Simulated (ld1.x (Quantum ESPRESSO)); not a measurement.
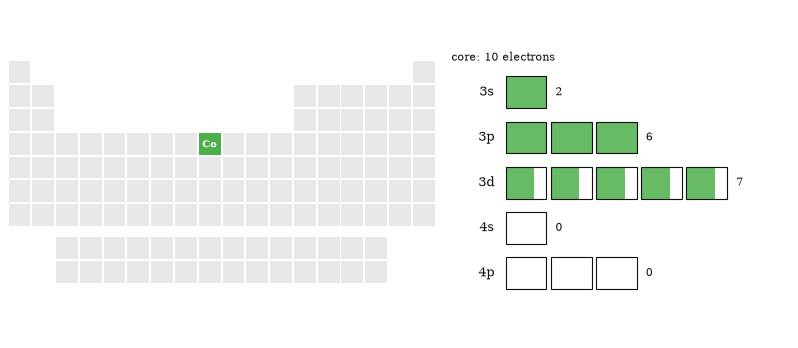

Left, the place of cobalt in the periodic table; right, the valence shells of the reference configuration: a box for each of the 2l + 1 orbitals, shaded by the share of the shell that is filled, with the electron count at the right.

**Pseudopotential generation: Co (part 1 of 2)**

- system: cobalt (Co, Z = 27), core [Ne], reference valence 3s2 3p6 3d7 4s0 4p0 (an ion of charge +2), valence charge 17.
- method: ultrasoft potential, PBE, scalar-relativistic, made with ld1.x (Quantum ESPRESSO) 7.5

### The input
```
 &input
   title='Co', zed=27., rel=1, dft='PBE', iswitch=3,
   config='[Ar] 3d7 4s0 4p0',
   nld=3, rlderiv=1.70, eminld=-11.0, emaxld=5.0, deld=0.04
 /
 &inputp
   pseudotype=3, tm=.true., lloc=-2, rcloc=1.35,
   nlcc=.true., new_core_ps=.true.,
   which_augfun='PSQ', rmatch_augfun_nc=.true.,
   file_pseudopw='Co.UPF', file_wfcaegen='ae.wfc', file_wfcncgen='nc.wfc', file_beta='beta', file_chi='chi', file_wfcusgen='us.wfc'
 /
6
3S  1  0   2.00   0.00  1.00  1.25  0.0
4S  2  0   0.00   0.00  1.00  1.25  0.0
3P  2  1   6.00   0.00  1.30  1.55  0.0
4P  3  1   0.00   0.00  1.30  1.55  0.0
3D  3  2   7.00   0.00  1.00  1.35  0.0
3D  3  2   0.00  -0.12  1.00  1.35  0.0
 &test
   configts(1)='3s2 3p6 3d7 4s0 4p0'
 /
```

### Input of the test run
```
 &input
   title='Co', zed=27., rel=1, dft='PBE', iswitch=2,
   config='[Ar] 3d7 4s0 4p0'
 /
 &test
   file_pseudo='Co.UPF', nconf=8,
   configts(1)='3s2 3p6 3d7 4s0 4p0',
   configts(2)='3s2 3p6 3d7 4s2 4p0',
   configts(3)='3s2 3p6 3d7 4s1 4p0',
   configts(4)='3s2 3p6 3d6 4s0 4p0',
   configts(5)='3s2 3p6 3d7.5 4s1.5 4p0',
   configts(6)='3s2 3p6 3d6 4s2 4p0',
   configts(7)='3s2 3p5 3d7 4s2 4p0',
   configts(8)='3s2 3p6 3d8 4s1 4p0'
 /
```

Hardware: 1 CPU thread, shared host.

Launched with:
```bash
ld1.x < Co.in > Co.out
```

### Output
```
     Program LD1 v.7.5
     --------------------------- All-electron run ----------------------------

     Co
     scalar relativistic calculation

     atomic number is 27.00
     dft =PBE   lsd =0 sic =0 latt =0  beta=0.20 tr2=1.0E-14
     Exchange-correlation= PBE
                           (   1   4   3   4   0   0   0)
     mesh =1193 r(mesh) =  99.89935 a.u. xmin = -7.00 dx = 0.01250
     1 Ry =  13.60569312 eV, c = 137.03599908

     n l     nl                  e(Ry)          e(Ha)          e(eV)
     1 0     1S 1( 2.00)      -559.4993      -279.7496     -7612.3754
     2 0     2S 1( 2.00)       -67.4564       -33.7282      -917.7911
     2 1     2P 1( 6.00)       -57.9735       -28.9867      -788.7695
     3 0     3S 1( 2.00)        -8.9286        -4.4643      -121.4802
     3 1     3P 1( 6.00)        -6.2277        -3.1138       -84.7321
     3 2     3D 1( 7.00)        -1.9892        -0.9946       -27.0639
     4 0     4S 1( 0.00)        -1.5387        -0.7693       -20.9350
     4 1     4P 1( 0.00)        -1.0784        -0.5392       -14.6725

     final scf error:  3.8E-15 reached in  30 iterations

     Etot =   -2784.397424 Ry,   -1392.198712 Ha,  -37883.656885 eV

     Ekin =    2820.406555 Ry,    1410.203278 Ha,   38373.586070 eV
     Encl =   -6635.590034 Ry,   -3317.795017 Ha,  -90281.801688 eV
     Eh   =    1148.620676 Ry,     574.310338 Ha,   15627.780431 eV
     Exc  =    -117.834621 Ry,     -58.917311 Ha,   -1603.221697 eV

     normalization and overlap integrals

     s(1S/1S) =  1.000000  <r> =   0.0562  <r2> =    0.0042  r(max) =   0.0366
     s(2S/2S) =  1.000000  <r> =   0.2554  <r2> =    0.0770  r(max) =   0.2131
     s(2P/2P) =  1.000000  <r> =   0.2249  <r2> =    0.0621  r(max) =   0.1723
     s(3S/3S) =  1.000000  <r> =   0.7743  <r2> =    0.6924  r(max) =   0.6731
     s(3P/3P) =  1.000000  <r> =   0.8164  <r2> =    0.7864  r(max) =   0.6816
     s(3D/3D) =  1.000000  <r> =   1.0215  <r2> =    1.3599  r(max) =   0.6648
     s(4S/4S) =  1.000000  <r> =   2.4230  <r2> =    6.6619  r(max) =   2.0994
     s(4P/4P) =  1.000000  <r> =   2.9038  <r2> =    9.6026  r(max) =   2.5009

     ------------------------ End of All-electron run ------------------------

     --------------------- Generating US pseudopotential ---------------------

      Generating local potential from pseudized AE potential:
      Matching radius rcloc =   1.3500
      Enforcing V''(0)=0 (lloc=-2)

      Local pseudo, rcloc= 1.355 Estimated cut-off energy=    17.18 Ry

      Computing core charge for nlcc:

       r > 0.37 : true rho core
      Core charge pseudized with two Bessel functions
      Integrated core pseudo-charge :   7.21
      Wfc-us  3S rcutus= 1.258  Estimated cut-off energy=    34.06 Ry
      Wfc-us  4S rcutus= 1.258  Estimated cut-off energy=    69.51 Ry
      Wfc-us  3P rcutus= 1.536  Estimated cut-off energy=    36.46 Ry
      Wfc-us  4P rcutus= 1.536  Estimated cut-off energy=    69.51 Ry
      Wfc-us  3D rcutus= 1.355  Estimated cut-off energy=    63.05 Ry
      Wfc-us  3D rcutus= 1.355  Estimated cut-off energy=    94.49 Ry

     Q pseudized with Bessel functions
     Expected ecutrho=     417.6845 due to l1=  2   l2=  2

     ------------------- End of pseudopotential generation -------------------

     --------------------------- All-electron run ----------------------------

     Co
     scalar relativistic calculation

     atomic number is 27.00
     dft =PBE   lsd =0 sic =0 latt =0  beta=0.20 tr2=1.0E-14
     Exchange-correlation= PBE
                           (   1   4   3   4   0   0   0)
     mesh =1193 r(mesh) =  99.89935 a.u. xmin = -7.00 dx = 0.01250
     1 Ry =  13.60569312 eV, c = 137.03599908

     n l     nl                  e(Ry)          e(Ha)          e(eV)
     1 0     1S 1( 2.00)      -559.4993      -279.7496     -7612.3754
     2 0     2S 1( 2.00)       -67.4564       -33.7282      -917.7911
     2 1     2P 1( 6.00)       -57.9735       -28.9867      -788.7695
     3 0     3S 1( 2.00)        -8.9286        -4.4643      -121.4802
     3 1     3P 1( 6.00)        -6.2277        -3.1138       -84.7321
     3 2     3D 1( 7.00)        -1.9892        -0.9946       -27.0639
     4 0     4S 1( 0.00)        -1.5387        -0.7693       -20.9350
     4 1     4P 1( 0.00)        -1.0784        -0.5392       -14.6725

     final scf error:  3.8E-15 reached in  30 iterations

     Etot =   -2784.397424 Ry,   -1392.198712 Ha,  -37883.656885 eV

     Ekin =    2820.406555 Ry,    1410.203278 Ha,   38373.586070 eV
     Encl =   -6635.590034 Ry,   -3317.795017 Ha,  -90281.801688 eV
     Eh   =    1148.620676 Ry,     574.310338 Ha,   15627.780431 eV
     Exc  =    -117.834621 Ry,     -58.917311 Ha,   -1603.221697 eV

     normalization and overlap integrals

     s(1S/1S) =  1.000000  <r> =   0.0562  <r2> =    0.0042  r(max) =   0.0366
     s(2S/2S) =  1.000000  <r> =   0.2554  <r2> =    0.0770  r(max) =   0.2131
     s(2P/2P) =  1.000000  <r> =   0.2249  <r2> =    0.0621  r(max) =   0.1723
     s(3S/3S) =  1.000000  <r> =   0.7743  <r2> =    0.6924  r(max) =   0.6731
     s(3P/3P) =  1.000000  <r> =   0.8164  <r2> =    0.7864  r(max) =   0.6816
     s(3D/3D) =  1.000000  <r> =   1.0215  <r2> =    1.3599  r(max) =   0.6648
     s(4S/4S) =  1.000000  <r> =   2.4230  <r2> =    6.6619  r(max) =   2.0994
     s(4P/4P) =  1.000000  <r> =   2.9038  <r2> =    9.6026  r(max) =   2.5009

     ------------------------ End of All-electron run ------------------------

     Computing logarithmic derivative in   1.70819
     Computing logarithmic derivative in   1.70819
     Computing the partial wave expansion
     R is outside the sphere for l=    0 j= 0.00
     R is outside the sphere for l=    0 j= 0.00
     R is outside the sphere for l=    1 j= 0.00
     R is outside the sphere for l=    1 j= 0.00
     R is outside the sphere for l=    2 j= 0.00
     R is outside the sphere for l=    2 j= 0.00

     ---------------------- Testing the pseudopotential ----------------------

     Co
     scalar relativistic calculation

     atomic number is 27.00   valence charge is 17.00
     dft =PBE   lsd =0 sic =0 latt =0  beta=0.20 tr2=1.0E-14
     mesh =1193 r(mesh) =  99.89935 xmin = -7.00 dx = 0.01250

     n l     nl             e AE (Ry)        e PS (Ry)    De AE-PS (Ry)
     1 0     3S   1( 2.00)       -8.92863       -8.92862       -0.00001
     2 1     3P   1( 6.00)       -6.22769       -6.22769       -0.00000
     3 2     3D   1( 7.00)       -1.98916       -1.98917        0.00000
     2 0     4S   1( 0.00)       -1.53869       -1.53868       -0.00001
     3 1     4P   1( 0.00)       -1.07841       -1.07840       -0.00001

     eps = 1.4E-15  iter =  4

     Etot =   -2784.397424 Ry,   -1392.198712 Ha,  -37883.656885 eV
     Etotps =  -330.728385 Ry,    -165.364192 Ha,   -4499.788909 eV

     Ekin =      66.726190 Ry,      33.363095 Ha,     907.856062 eV
     Encl =    -540.888132 Ry,    -270.444066 Ha,   -7359.157939 eV
     Ehrt =     230.446695 Ry,     115.223348 Ha,    3135.387020 eV
     Ecxc =     -71.530006 Ry,     -35.765003 Ha,    -973.215312 eV
     (Ecc =     -38.719374 Ry,     -19.359687 Ha,    -526.803927 eV)
     Epseu=     -15.483132 Ry,      -7.741566 Ha,    -210.658739 eV

     ---------------------- End of pseudopotential test ----------------------
```

### Output of the test run (extracts)
```
     ---------------------- Testing the pseudopotential ----------------------

     Co
     scalar relativistic calculation

     atomic number is 27.00   valence charge is 17.00
     dft =PBE   lsd =0 sic =0 latt =0  beta=0.20 tr2=1.0E-14
     mesh =1193 r(mesh) =  99.89935 xmin = -7.00 dx = 0.01250

     n l     nl             e AE (Ry)        e PS (Ry)    De AE-PS (Ry)
     1 0     3S   1( 2.00)       -8.92863       -8.92862       -0.00001
     2 1     3P   1( 6.00)       -6.22769       -6.22769       -0.00000
     3 2     3D   1( 7.00)       -1.98916       -1.98917        0.00000
     2 0     4S   1( 0.00)       -1.53869       -1.53868       -0.00001
     3 1     4P   1( 0.00)       -1.07841       -1.07840       -0.00001

     eps = 1.4E-15  iter =  4

     Etot =   -2784.397424 Ry,   -1392.198712 Ha,  -37883.656885 eV
     Etotps =  -330.728385 Ry,    -165.364192 Ha,   -4499.788909 eV

     Ekin =      66.726190 Ry,      33.363095 Ha,     907.856062 eV
     Encl =    -540.888132 Ry,    -270.444066 Ha,   -7359.157939 eV
     Ehrt =     230.446695 Ry,     115.223348 Ha,    3135.387020 eV
     Ecxc =     -71.530006 Ry,     -35.765003 Ha,    -973.215312 eV
     (Ecc =     -38.719374 Ry,     -19.359687 Ha,    -526.803927 eV)
     Epseu=     -15.483132 Ry,      -7.741566 Ha,    -210.658739 eV

     ---------------------- End of pseudopotential test ----------------------

     ---------------------- Testing the pseudopotential ----------------------

     Co
     scalar relativistic calculation

     atomic number is 27.00   valence charge is 17.00
     dft =PBE   lsd =0 sic =0 latt =0  beta=0.20 tr2=1.0E-14
     mesh =1193 r(mesh) =  99.89935 xmin = -7.00 dx = 0.01250

     n l     nl             e AE (Ry)        e PS (Ry)    De AE-PS (Ry)
     1 0     3S   1( 2.00)       -7.52658       -7.52697        0.00039
     2 1     3P   1( 6.00)       -4.82419       -4.82519        0.00100
     3 2     3D   1( 7.00)       -0.60298       -0.60251       -0.00047
     2 0     4S   1( 2.00)       -0.40202       -0.40210        0.00009
     3 1     4P   1( 0.00)       -0.09383       -0.09344       -0.00039

     eps = 1.9E-15  iter = 13

     Etot =   -2786.294851 Ry,   -1393.147426 Ha,  -37909.472698 eV
     Etotps =  -332.626106 Ry,    -166.313053 Ha,   -4525.608726 eV
     dEtot_ae =      -1.897427 Ry
     dEtot_ps =      -1.897722 Ry,   Delta E=       0.000294 Ry

     Ekin =      69.646324 Ry,      34.823162 Ha,     947.586507 eV
     Encl =    -564.693609 Ry,    -282.346805 Ha,   -7683.047956 eV
     Ehrt =     252.690752 Ry,     126.345376 Ha,    3438.032828 eV
     Ecxc =     -72.291676 Ry,     -36.145838 Ha,    -983.578360 eV
     (Ecc =     -38.719374 Ry,     -19.359687 Ha,    -526.803927 eV)
     Epseu=     -17.977897 Ry,      -8.988948 Ha,    -244.601745 eV

     ---------------------- End of pseudopotential test ----------------------

     ---------------------- Testing the pseudopotential ----------------------

     Co
     scalar relativistic calculation

     atomic number is 27.00   valence charge is 17.00
     dft =PBE   lsd =0 sic =0 latt =0  beta=0.20 tr2=1.0E-14
     mesh =1193 r(mesh) =  99.89935 xmin = -7.00 dx = 0.01250

     n l     nl             e AE (Ry)        e PS (Ry)    De AE-PS (Ry)
     1 0     3S   1( 2.00)       -8.17488       -8.17510        0.00022
     2 1     3P   1( 6.00)       -5.47350       -5.47405        0.00055
     3 2     3D   1( 7.00)       -1.24646       -1.24618       -0.00028
     2 0     4S   1( 1.00)       -0.93803       -0.93810        0.00007
     3 1     4P   1( 0.00)       -0.54886       -0.54845       -0.00042

     eps = 8.5E-15  iter = 12

     Etot =   -2785.631149 Ry,   -1392.815574 Ha,  -37900.442564 eV
     Etotps =  -331.962253 Ry,    -165.981127 Ha,   -4516.576547 eV
     dEtot_ae =      -1.233725 Ry
     dEtot_ps =      -1.233869 Ry,   Delta E=       0.000144 Ry

     Ekin =      68.598123 Ry,      34.299062 Ha,     933.325015 eV
     Encl =    -553.692133 Ry,    -276.846066 Ha,   -7533.365244 eV
     Ehrt =     242.082929 Ry,     121.041464 Ha,    3293.706037 eV
     Ecxc =     -71.920475 Ry,     -35.960238 Ha,    -978.527914 eV
     (Ecc =     -38.719374 Ry,     -19.359687 Ha,    -526.803927 eV)
     Epseu=     -17.030697 Ry,      -8.515349 Ha,    -231.714442 eV

     ---------------------- End of pseudopotential test ----------------------

     ---------------------- Testing the pseudopotential ----------------------

     Co
     scalar relativistic calculation

     atomic number is 27.00   valence charge is 17.00
     dft =PBE   lsd =0 sic =0 latt =0  beta=0.20 tr2=1.0E-14
     mesh =1193 r(mesh) =  99.89935 xmin = -7.00 dx = 0.01250

     n l     nl             e AE (Ry)        e PS (Ry)    De AE-PS (Ry)
     1 0     3S   1( 2.00)      -10.34477      -13.25199        2.90722  !
     2 1     3P   1( 6.00)       -7.62638       -9.07045        1.44407  !
     3 2     3D   1( 6.00)       -3.31966       -3.38687        0.06721  !
     2 0     4S   1( 0.00)       -2.38146       -2.38146        0.00000
     3 1     4P   1( 0.00)       -1.82341       -1.82341        0.00000

     eps = 2.0E-16  iter = 20

     Etot =   -2781.761040 Ry,   -1390.880520 Ha,  -37847.787048 eV
     Etotps =  -139.967297 Ry,     -69.983649 Ha,   -1904.352096 eV
     dEtot_ae =       2.636384 Ry
     dEtot_ps =     190.761087 Ry,   Delta E=    -188.124703 Ry

     Ekin =    -101.247923 Ry,     -50.623961 Ha,   -1377.548169 eV
     Encl =       0.000000 Ry,       0.000000 Ha,       0.000000 eV
     Ehrt =       0.000000 Ry,       0.000000 Ha,       0.000000 eV
     Ecxc =     -38.719374 Ry,     -19.359687 Ha,    -526.803927 eV
     (Ecc =     -38.719374 Ry,     -19.359687 Ha,    -526.803927 eV)

     ---------------------- End of pseudopotential test ----------------------

     ---------------------- Testing the pseudopotential ----------------------

     Co
     scalar relativistic calculation

     atomic number is 27.00   valence charge is 17.00
     dft =PBE   lsd =0 sic =0 latt =0  beta=0.20 tr2=1.0E-14
     mesh =1193 r(mesh) =  99.89935 xmin = -7.00 dx = 0.01250

     n l     nl             e AE (Ry)        e PS (Ry)    De AE-PS (Ry)
     1 0     3S   1( 2.00)       -7.33578       -7.33589        0.00012
     2 1     3P   1( 6.00)       -4.63891       -4.63938        0.00047
     3 2     3D   1( 7.50)       -0.44423       -0.44417       -0.00006
     2 0     4S   1( 1.50)       -0.35944       -0.35945        0.00001
     3 1     4P   1( 0.00)       -0.07538       -0.07526       -0.00012

     eps = 6.8E-16  iter = 11

     Etot =   -2786.365447 Ry,   -1393.182723 Ha,  -37910.433198 eV
     Etotps =  -332.696538 Ry,    -166.348269 Ha,   -4526.566994 eV
     dEtot_ae =      -1.968023 Ry
     dEtot_ps =      -1.968153 Ry,   Delta E=       0.000130 Ry

     Ekin =      69.116033 Ry,      34.558017 Ha,     940.371535 eV
     Encl =    -568.052751 Ry,    -284.026376 Ha,   -7728.751411 eV
     Ehrt =     255.491896 Ry,     127.745948 Ha,    3476.144337 eV
     Ecxc =     -72.533160 Ry,     -36.266580 Ha,    -986.863920 eV
     (Ecc =     -38.719374 Ry,     -19.359687 Ha,    -526.803927 eV)
     Epseu=     -16.718555 Ry,      -8.359278 Ha,    -227.467535 eV

     ---------------------- End of pseudopotential test ----------------------
```

(Continued in part 2.) Outcome of the run: generated.

Run time: the calculation behind this took 3.1 s (wall time) on one thread (processor not recorded).
